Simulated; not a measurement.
**Ligand exchange: CH4GeO + H2O → CH4GeO2 + H2**

Species: CH4GeO `C[O][GeH]`, singlet; H2O (water) `O`, singlet; CH4GeO2 `C[O][Ge][OH]`, singlet; H2 (hydrogen), singlet. The partners trade H for OH: Ge–H and H–OH bonds give way to Ge–OH and H–H.

Shapes, held fixed at every level: PBE0-D4/def2-TZVP. Flexible molecules stand in one conformer, not always the lowest. Programs: an electronic-structure code. The zero-point and thermal change to 298 K, harmonic and unscaled (PBE0-D4/def2-TZVP), is -9.5 kJ/mol.

```csv
level,kind,ΔH(298 K) (kJ/mol),less CCSD(T)/def2-TZVPP
HF/def2-SVP,Hartree–Fock,-69.7,+22.1
PBE-D4/def2-TZVPP,GGA,-95.9,-4.1
r2SCAN-D4/def2-TZVPP,meta-GGA,-102.2,-10.4
wB97M-V/def2-TZVPP,range-separated hybrid,-95.8,-4.0
CCSD/def2-SVP,coupled cluster or CI,-83.6,+8.2
CCSD/def2-TZVPP,coupled cluster or CI,-86.8,+5.0
CCSD(T)/def2-TZVPP,coupled cluster or CI,-91.8,0.0
```

The highest level, CCSD(T)/def2-TZVPP, gives ΔH(298 K) = -91.8 kJ/mol; the levels span -102.2 to -69.7. The column of differences is taken from that level and isn't an error. No measured value is set beside it here. Relativity is left out for Ge. Outer-core shells of Ge are correlated in most correlated rows, in sets that cover them unevenly.

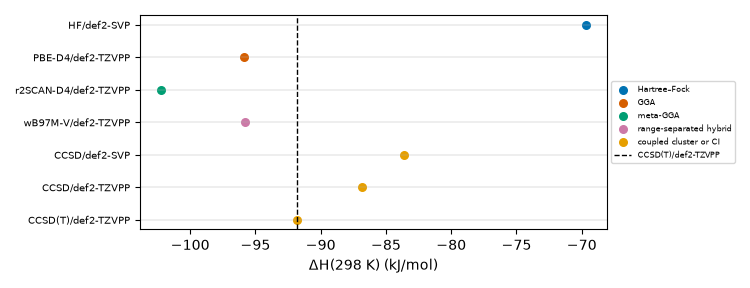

The values of the table, level by level.

Time and hardware: 24 timed runs behind this (inputs of 2 to 8 atoms) needed 0.1 s to 2.8 min of wall time each (median 1.4 s), on 2 threads of AMD EPYC 7R13 (where recorded), plus one NVIDIA H100 GPU for one of the runs. Some hosts and some GPUs were shared, and the program was a development build.
